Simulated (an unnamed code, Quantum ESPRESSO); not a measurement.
# Ni(111), 5 layers against a metal electrode, part 3 of 7

How does the Fermi level of Ni(111), 5 layers move as charge is added against a counter-electrode?

Quantum ESPRESSO 7.5; plane-wave DFT, PBEsol, GBRV ultrasoft pseudopotentials; geometry by the unnamed code with PAW datasets.

So far. Step 2 (Geometry from the unnamed code):  Held were the atoms numbered 1, 2 and 3; the forces quoted are those on the free ones. Step 3 (SCF with pw.x, with startingpot = atomic): From atomic densities this run did not converge under open boundaries; a start from the density of a periodic run is one way round.

## Step 5: Ground state: charge -0.0161 e

The run with open boundaries is repeated, now from the density of the periodic run.

ESM with bc3 puts vacuum below and a metal electrode at the cell's upper end, z = c/2, which holds the counter charge and sets the zero of potential. tot_charge counts missing electrons, so a negative value adds electrons. The energies and forces that the log prints for charged cells are not used here.

Input file q0.in:

```
&control
  prefix = 'q0'
  outdir = './out'
  pseudo_dir = './pseudo'
  calculation = 'scf'
  tprnfor = .true.
/
&system
  ibrav = 0
  nat = 5
  ntyp = 1
  ecutwfc = 40
  ecutrho = 200
  occupations = 'smearing'
  smearing = 'mv'
  degauss = 0.02
  assume_isolated = 'esm'
  esm_bc = 'bc3'
  tot_charge = -0.0161
  nspin = 2
  starting_magnetization(1) = 0.12
/
&electrons
  conv_thr = 1e-08
  mixing_beta = 0.4
  electron_maxstep = 120
  mixing_mode = 'local-TF'
  startingpot = 'file'
/
ATOMIC_SPECIES
  Ni  58.6934  ni_pbesol_v1.4.uspp.F.UPF
CELL_PARAMETERS angstrom
  2.48901586975992 0.00000000000000 0.00000000000000
  1.24450793487996 2.15555097363471 0.00000000000000
  0.00000000000000 0.00000000000000 23.12909179020000
ATOMIC_POSITIONS crystal
  Ni  0.666666666667 0.666666666667 -0.110250614693
  Ni  0.000000000000 0.000000000000 -0.022384088593
  Ni  0.333333333333 0.333333333333 0.065482437507
  Ni  0.666666666667 0.666666666667 0.153310436411
  Ni  -0.000000000000 0.000000000000 0.239957393810
K_POINTS automatic
  12 12 1 0 0 0
```

Run with:

```console
cp -r out/q0.pre.save out/q0.save
OMP_NUM_THREADS=1 mpirun -n 8 pw.x -nk 8 -in q0.in > q0.out
```

Log:

```text
[banner, memory and clock lines left out]
Program PWSCF v.7.5 starts
[citation notice left out]

[...]
Message from routine setup:
[...]
bravais-lattice index     =            0
     lattice parameter (alat)  =       4.7036  a.u.
     unit-cell volume          =     837.4158 (a.u.)^3
     number of atoms/cell      =            5
     number of atomic types    =            1
     number of electrons       =        90.02
     number of Kohn-Sham states=           54
     kinetic-energy cutoff     =      40.0000  Ry
     charge density cutoff     =     200.0000  Ry
     scf convergence threshold =      1.0E-08
     mixing beta               =       0.4000
     number of iterations used =            8  local-TF  mixing
     Exchange-correlation= SLA  PW   PSX  PSC
                           (   1   4  10   8   0   0   0)

     Effective Screening Medium Method
     Boundary Conditions: Vacuum-Slab-Metal
     total charge in unit cell        =  -0.0161
     grid points for fit at edges     =        4

[...]
PseudoPot. # 1 for Ni read from file:
     ./pseudo/ni_pbesol_v1.4.uspp.F.UPF
     Pseudo is Ultrasoft + core correction, Zval = 18.0
     Generated by new atomic code, or converted to UPF format
     Using radial grid of  865 points,  6 beta functions with:
                l(1) =   0
                l(2) =   0
                l(3) =   1
                l(4) =   1
                l(5) =   2
                l(6) =   2
     Q(r) pseudized with 10 coefficients,  rinner =    0.980   0.980   0.980
                                                       0.980   0.980

     atomic species   valence    mass     pseudopotential
     Ni               18.00    58.69340     Ni( 1.00)

     Starting magnetic structure
     atomic species   magnetization
     Ni              0.120

      6 Sym. Ops. (no inversion) found

[...]
number of k points=    19  Marzari-Vanderbilt smearing, width (Ry)=  0.0200
[...]
Dense  grid:    40109 G-vectors     FFT dimensions: (  24,  24, 200)

     Smooth grid:    28759 G-vectors     FFT dimensions: (  20,  20, 180)

     Check: negative core charge=   -0.000017
     Generating pointlists ...
     new r_m :   0.4087 (alat units)  1.9223 (a.u.) for type    1

     The initial density is read from file :
     ./out/q0.save/charge-density

     starting charge      90.0000, renormalised to      90.0161

     negative rho (up, down):  2.159E-04 2.684E-04
     Starting wfcs are   65 randomized atomic wfcs

     Self-consistent Calculation

     iteration #  1     ecut=    40.00 Ry     beta= 0.40
     Davidson diagonalization with overlap
     c_bands:  5 eigenvalues not converged
     c_bands:  3 eigenvalues not converged
     c_bands:  3 eigenvalues not converged
     c_bands:  2 eigenvalues not converged
     c_bands:  4 eigenvalues not converged
     ethr =  1.00E-05,  avg # of iterations = 37.3

     negative rho (up, down):  1.954E-03 1.836E-03

     total energy              =   -1714.96682045 Ry
     estimated scf accuracy    <      17.36038931 Ry

     total magnetization       =     3.64 Bohr mag/cell
     absolute magnetization    =     4.19 Bohr mag/cell

     iteration #  2     ecut=    40.00 Ry     beta= 0.40
[...]
negative rho (up, down):  2.590E-03 2.464E-03

[...]
total energy              =   -1715.09360743 Ry
     estimated scf accuracy    <      18.20332498 Ry

     total magnetization       =     2.56 Bohr mag/cell
     absolute magnetization    =     3.11 Bohr mag/cell

     iteration #  3     ecut=    40.00 Ry     beta= 0.40
[...]
negative rho (up, down):  2.687E-03 2.555E-03

[...]
total energy              =   -1715.30982642 Ry
     estimated scf accuracy    <       3.38026488 Ry

     total magnetization       =     3.48 Bohr mag/cell
     absolute magnetization    =     3.99 Bohr mag/cell

     iteration #  4     ecut=    40.00 Ry     beta= 0.40
[...]
negative rho (up, down):  3.511E-03 3.321E-03

[...]
total energy              =   -1715.27266361 Ry
     estimated scf accuracy    <       1.99158737 Ry

     total magnetization       =     3.51 Bohr mag/cell
     absolute magnetization    =     4.03 Bohr mag/cell

     iteration #  5     ecut=    40.00 Ry     beta= 0.40
[...]
negative rho (up, down):  3.509E-03 3.296E-03

[...]
total energy              =   -1715.28838135 Ry
     estimated scf accuracy    <       0.31176621 Ry

     total magnetization       =     3.55 Bohr mag/cell
     absolute magnetization    =     4.07 Bohr mag/cell

     iteration #  6     ecut=    40.00 Ry     beta= 0.40
[...]
negative rho (up, down):  3.260E-03 3.065E-03

[...]
total energy              =   -1715.29296765 Ry
     estimated scf accuracy    <       0.22187302 Ry

     total magnetization       =     3.57 Bohr mag/cell
     absolute magnetization    =     4.10 Bohr mag/cell

[...]
iteration # 29     ecut=    40.00 Ry     beta= 0.40
[...]
negative rho (up, down):  2.081E-04 2.555E-04

[...]
total energy              =   -1715.31273067 Ry
     estimated scf accuracy    <       0.00000075 Ry

     total magnetization       =     3.58 Bohr mag/cell
     absolute magnetization    =     4.13 Bohr mag/cell

     iteration # 30     ecut=    40.00 Ry     beta= 0.40
[...]
negative rho (up, down):  2.059E-04 2.533E-04

[...]
total energy              =   -1715.31272965 Ry
     estimated scf accuracy    <       0.00000029 Ry

     total magnetization       =     3.58 Bohr mag/cell
     absolute magnetization    =     4.13 Bohr mag/cell

     iteration # 31     ecut=    40.00 Ry     beta= 0.40
[...]
negative rho (up, down):  2.044E-04 2.519E-04

[...]
total energy              =   -1715.31272920 Ry
     estimated scf accuracy    <       0.00000002 Ry

     total magnetization       =     3.58 Bohr mag/cell
     absolute magnetization    =     4.13 Bohr mag/cell

     iteration # 32     ecut=    40.00 Ry     beta= 0.40
[...]
negative rho (up, down):  2.030E-04 2.505E-04

     Magnetic moment per site  (integrated on atomic sphere of radius R)
     atom   1 (R=0.409)  charge= 16.5692  magn=  0.7713
     atom   2 (R=0.409)  charge= 16.6386  magn=  0.7730
     atom   3 (R=0.409)  charge= 16.6440  magn=  0.7306
     atom   4 (R=0.409)  charge= 16.6468  magn=  0.7706
     atom   5 (R=0.409)  charge= 16.5779  magn=  0.7673

[...]
End of self-consistent calculation

 ------ SPIN UP ------------

          k = 0.0000 0.0000 0.0000 (  3579 PWs)   bands (ev):

  -106.3618-106.3500-106.3159-106.0897-106.0756 -66.9567 -66.8873 -66.8031
   -66.7887 -66.7887 -66.7807 -66.7807 -66.7335 -66.7335 -66.5834 -66.5834
   -66.5722 -66.5722 -66.4887 -66.4701 -11.6772 -10.7384  -9.3799  -8.1757
    -7.7874  -5.5206  -5.4567  -5.3147  -5.3147  -5.2664  -5.2553  -5.2553
    -5.2041  -5.2041  -5.0203  -5.0203  -4.9782  -4.9782  -4.8888  -4.2212
    -4.2212  -4.1738  -4.1738  -3.9318  -3.9318  -3.6466  -3.6466  -3.5280
    -3.5280  -3.3528  -2.7041   0.8835   2.0460   2.6524

          k = 0.0000 0.0962 0.0000 (  3599 PWs)   bands (ev):

  -106.3602-106.3484-106.3147-106.0882-106.0742 -66.9534 -66.8866 -66.8094
   -66.7980 -66.7918 -66.7880 -66.7836 -66.7439 -66.7360 -66.5943 -66.5862
   -66.5831 -66.5750 -66.4877 -66.4690 -11.4383 -10.5082  -9.1637  -7.9787
    -7.6213  -5.6487  -5.5718  -5.3908  -5.3410  -5.2745  -5.2322  -5.2164
    -5.1772  -5.1094  -5.0595  -5.0264  -4.9840  -4.9403  -4.8846  -4.3242
    -4.3095  -4.1507  -4.1455  -4.1178  -3.9964  -3.9281  -3.6469  -3.6204
    -3.5238  -2.6786  -1.9313   1.1066   2.2686   2.8352

[...]
the Fermi energy is    -2.8012 ev

!    total energy              =   -1715.31276074 Ry
     estimated scf accuracy    <          2.5E-09 Ry
     smearing contrib. (-TS)   =      -0.00026272 Ry
     internal energy E=F+TS    =   -1715.31249803 Ry

     The total energy is F=E-TS. E is the sum of the following terms:
     one-electron contribution = -169510.34133965 Ry
     hartree contribution      =   84744.62863671 Ry
     xc contribution           =    -175.76153176 Ry
     ewald contribution        =   83226.16173667 Ry

     total magnetization       =     3.58 Bohr mag/cell
     absolute magnetization    =     4.13 Bohr mag/cell

     convergence has been achieved in  32 iterations

     negative rho (up, down):  2.030E-04 2.505E-04

     Forces acting on atoms (cartesian axes, Ry/au):

     atom    1 type  1   force =     0.00000000    0.00000000    0.01927747
     atom    2 type  1   force =     0.00000000    0.00000000   -0.00548132
     atom    3 type  1   force =    -0.00000000   -0.00000000   -0.00065681
     atom    4 type  1   force =     0.00000000    0.00000000    0.00048681
     atom    5 type  1   force =    -0.00000000   -0.00000000   -0.01334750

     Total force =     0.024093     Total SCF correction =     0.000224

[...]
```

This step gave:

* Fermi energy: -2.801 eV
* magnetization: 3.58 μB
* site moments: 0.7713, 0.773, 0.7306, 0.7706, 0.7673 μB
* vacuum line at the lower end of the cell, over the Fermi level: 5.176 eV
* slope of the potential above: -0.5429 eV/Å
* vacuum line at the upper end of the cell, over the Fermi level: 2.801 eV

The potential energy, planar mean oscillates, so the rows of the table below give means over windows of 2.02 Å about each position, cut where the curve ends. Its maxima inside the range that stand out by 2 % of the span (Å: eV): -1.5: -0.0861, 0.5: -0.177, 2.5: -0.160, 4.5: -0.338, 7.8: 4.67. Its minima: -2.5: -25.2, -0.5: -25.0, 1.5: -25.3, 3.6: -25.2, 5.5: -25.2.

Electrostatic potential energy of an electron; zero at the Fermi level. Table of potential energy, planar mean by z; means over each step:

```tsv
z (Å)	potential energy, planar mean (eV)
-10.55	5.18
-8.53	5.18
-6.51	5.17
-4.49	4.39
-2.47	-10.7
-0.45	-10.9
1.57	-10.9
3.59	-10.9
5.61	-10.5
7.63	4.30
9.65	3.84
```

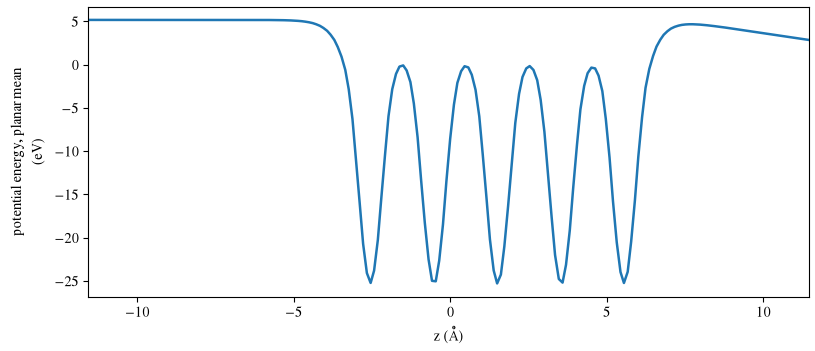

Potential energy, planar mean, plotted against z.

The run needed 32 iterations to bring the estimated error under 1e-08 Ry. The cell keeps a moment of 3.6 μB.

Inside the slab this potential holds the local part of the pseudopotentials, which can be repulsive at the nuclei; only its value in the vacuum has a meaning of its own.

Gauss's law asks for a slope of 180.95 q/A = -0.543 eV/Å in the gap; the run gives -0.543.

## Step 6: Self-consistent run: charge -0.008 e

The charge is stepped; where the run before has converged, its density is the start.

q1.in, as its differences from the input of step 5:

```diff
@@ -1,3 +1,3 @@
 &control
-  prefix = 'q0'
+  prefix = 'q1'
   outdir = './out'
@@ -18,3 +18,3 @@
   esm_bc = 'bc3'
-  tot_charge = -0.0161
+  tot_charge = -0.008
   nspin = 2
```

Run with:

```console
cp -r out/q0.save out/q1.save
OMP_NUM_THREADS=1 mpirun -n 8 pw.x -nk 8 -in q1.in > q1.out
```

Log:

```text
[banner, memory and clock lines left out]
Program PWSCF v.7.5 starts
[...]
Message from routine setup:
[...]
number of electrons       =        90.01
     number of Kohn-Sham states=           54
     kinetic-energy cutoff     =      40.0000  Ry
     charge density cutoff     =     200.0000  Ry
[...]
number of k points=    19  Marzari-Vanderbilt smearing, width (Ry)=  0.0200
[...]
Dense  grid:    40109 G-vectors     FFT dimensions: (  24,  24, 200)
[...]
The initial density is read from file :
[...]
negative rho (up, down):  2.030E-04 2.505E-04
     Starting wfcs are   65 randomized atomic wfcs
[...]
negative rho (up, down):  2.974E-04 2.998E-04
[...]
estimated scf accuracy    <      10.65977988 Ry
     total magnetization       =     3.50 Bohr mag/cell
     absolute magnetization    =     4.04 Bohr mag/cell
[...]
negative rho (up, down):  4.381E-04 4.643E-04
[...]
estimated scf accuracy    <      16.67491799 Ry
     total magnetization       =     2.83 Bohr mag/cell
     absolute magnetization    =     3.39 Bohr mag/cell
[...]
negative rho (up, down):  4.535E-04 4.506E-04
[...]
estimated scf accuracy    <       2.18065642 Ry
     total magnetization       =     3.48 Bohr mag/cell
     absolute magnetization    =     3.99 Bohr mag/cell
[...]
negative rho (up, down):  4.531E-04 4.507E-04
[...]
estimated scf accuracy    <       0.21800925 Ry
     total magnetization       =     3.53 Bohr mag/cell
     absolute magnetization    =     4.05 Bohr mag/cell
[...]
negative rho (up, down):  4.360E-04 4.331E-04
[...]
estimated scf accuracy    <       0.09222736 Ry
     total magnetization       =     3.55 Bohr mag/cell
     absolute magnetization    =     4.07 Bohr mag/cell
[...]
negative rho (up, down):  3.446E-04 3.415E-04
[...]
estimated scf accuracy    <       0.06809706 Ry
     total magnetization       =     3.56 Bohr mag/cell
     absolute magnetization    =     4.09 Bohr mag/cell
[...]
negative rho (up, down):  2.529E-04 2.587E-04
[...]
estimated scf accuracy    <       0.07246617 Ry
     total magnetization       =     3.57 Bohr mag/cell
     absolute magnetization    =     4.10 Bohr mag/cell
[...]
negative rho (up, down):  1.313E-04 1.516E-04
[...]
estimated scf accuracy    <       0.14477105 Ry
     total magnetization       =     3.57 Bohr mag/cell
     absolute magnetization    =     4.10 Bohr mag/cell
[...]
negative rho (up, down):  5.277E-05 7.497E-05
[...]
estimated scf accuracy    <       0.03435530 Ry
     total magnetization       =     3.58 Bohr mag/cell
     absolute magnetization    =     4.11 Bohr mag/cell
[...]
negative rho (up, down):  2.585E-05 4.429E-05
[...]
estimated scf accuracy    <       0.01618948 Ry
     total magnetization       =     3.58 Bohr mag/cell
     absolute magnetization    =     4.12 Bohr mag/cell
[...]
negative rho (up, down):  1.270E-05 2.612E-05
[...]
estimated scf accuracy    <       0.00257150 Ry
     total magnetization       =     3.58 Bohr mag/cell
     absolute magnetization    =     4.13 Bohr mag/cell
[...]
negative rho (up, down):  1.478E-05 2.965E-05
[...]
estimated scf accuracy    <       0.00012704 Ry
     total magnetization       =     3.58 Bohr mag/cell
     absolute magnetization    =     4.13 Bohr mag/cell
[...]
negative rho (up, down):  1.873E-05 3.716E-05
[...]
estimated scf accuracy    <       0.00093229 Ry
     total magnetization       =     3.58 Bohr mag/cell
     absolute magnetization    =     4.13 Bohr mag/cell
[...]
negative rho (up, down):  3.224E-05 5.822E-05
[...]
estimated scf accuracy    <       0.00033777 Ry
     total magnetization       =     3.58 Bohr mag/cell
     absolute magnetization    =     4.13 Bohr mag/cell
[...]
negative rho (up, down):  4.061E-05 7.006E-05
[...]
estimated scf accuracy    <       0.00039892 Ry
     total magnetization       =     3.58 Bohr mag/cell
     absolute magnetization    =     4.13 Bohr mag/cell
[...]
negative rho (up, down):  5.310E-05 8.764E-05
[...]
estimated scf accuracy    <       0.00052077 Ry
     total magnetization       =     3.58 Bohr mag/cell
     absolute magnetization    =     4.13 Bohr mag/cell
[...]
negative rho (up, down):  9.269E-05 1.377E-04
[...]
estimated scf accuracy    <       0.00051494 Ry
     total magnetization       =     3.58 Bohr mag/cell
     absolute magnetization    =     4.13 Bohr mag/cell
[...]
negative rho (up, down):  1.139E-04 1.609E-04
[...]
estimated scf accuracy    <       0.00005020 Ry
     total magnetization       =     3.58 Bohr mag/cell
     absolute magnetization    =     4.13 Bohr mag/cell
[...]
negative rho (up, down):  1.492E-04 1.983E-04
[...]
estimated scf accuracy    <       0.00018038 Ry
     total magnetization       =     3.58 Bohr mag/cell
     absolute magnetization    =     4.13 Bohr mag/cell
[...]
negative rho (up, down):  1.739E-04 2.237E-04
[...]
estimated scf accuracy    <       0.00002111 Ry
     total magnetization       =     3.58 Bohr mag/cell
     absolute magnetization    =     4.13 Bohr mag/cell
[...]
negative rho (up, down):  1.882E-04 2.380E-04
[...]
estimated scf accuracy    <       0.00000682 Ry
     total magnetization       =     3.58 Bohr mag/cell
     absolute magnetization    =     4.13 Bohr mag/cell
[...]
negative rho (up, down):  1.900E-04 2.401E-04
[...]
estimated scf accuracy    <       0.00000391 Ry
     total magnetization       =     3.58 Bohr mag/cell
     absolute magnetization    =     4.13 Bohr mag/cell
[...]
negative rho (up, down):  1.933E-04 2.435E-04
[...]
estimated scf accuracy    <       0.00000011 Ry
     total magnetization       =     3.58 Bohr mag/cell
     absolute magnetization    =     4.13 Bohr mag/cell
[...]
negative rho (up, down):  1.983E-04 2.486E-04
[...]
estimated scf accuracy    <       0.00000009 Ry
     total magnetization       =     3.58 Bohr mag/cell
     absolute magnetization    =     4.13 Bohr mag/cell
[...]
negative rho (up, down):  2.037E-04 2.540E-04
[...]
estimated scf accuracy    <       0.00000003 Ry
     total magnetization       =     3.58 Bohr mag/cell
     absolute magnetization    =     4.13 Bohr mag/cell
[...]
negative rho (up, down):  2.079E-04 2.581E-04
[...]
estimated scf accuracy    <       0.00000016 Ry
     total magnetization       =     3.58 Bohr mag/cell
     absolute magnetization    =     4.13 Bohr mag/cell
[...]
negative rho (up, down):  2.084E-04 2.586E-04
[...]
estimated scf accuracy    <       0.00000002 Ry
     total magnetization       =     3.58 Bohr mag/cell
     absolute magnetization    =     4.13 Bohr mag/cell
[...]
negative rho (up, down):  2.103E-04 2.606E-04
[...]
the Fermi energy is    -3.9843 ev
!    total energy              =   -1715.31058145 Ry
     estimated scf accuracy    <          9.7E-09 Ry
     smearing contrib. (-TS)   =      -0.00025038 Ry
     internal energy E=F+TS    =   -1715.31033107 Ry
[...]
one-electron contribution = -169502.48834032 Ry
     hartree contribution      =   84736.77506750 Ry
     xc contribution           =    -175.75879493 Ry
     ewald contribution        =   83226.16173667 Ry
     total magnetization       =     3.58 Bohr mag/cell
     absolute magnetization    =     4.13 Bohr mag/cell
     convergence has been achieved in  28 iterations
     negative rho (up, down):  2.103E-04 2.606E-04
[...]
Total force =     0.024219     Total SCF correction =     0.001240
[...]
```

Numbers from this step:

```
Fermi energy                                                   : -3.984 eV
site moments                                                   : 0.7716, 0.7731, 0.7308, 0.7716, 0.7696 μB
vacuum line at the lower end of the cell, over the Fermi level : 5.170 eV
slope of the potential above                                   : -0.2697 eV/Å
vacuum line at the upper end of the cell, over the Fermi level : 3.984 eV
```

The electrode's potential over the Fermi level goes from 2.801 to 3.984 eV, the far face's from 5.176 to 5.170 eV.

[end of part 3 of 7]

[Logs are printed without paths, hosts, clocks, repeated set-up lines and the standing remarks that a program may print on its own settings, such as how far it seeks lower states.]

[Hosts, paths, dates, database ids (printed as entryN), source tags and the programs' standing remarks are cut or masked in the printed files.]

[Maps of the electrostatic potential energy from the unnamed code leave out the sawtooth potential of an applied field or a dipole correction, so their vacuum need not be flat; planar profiles and work functions include it.]
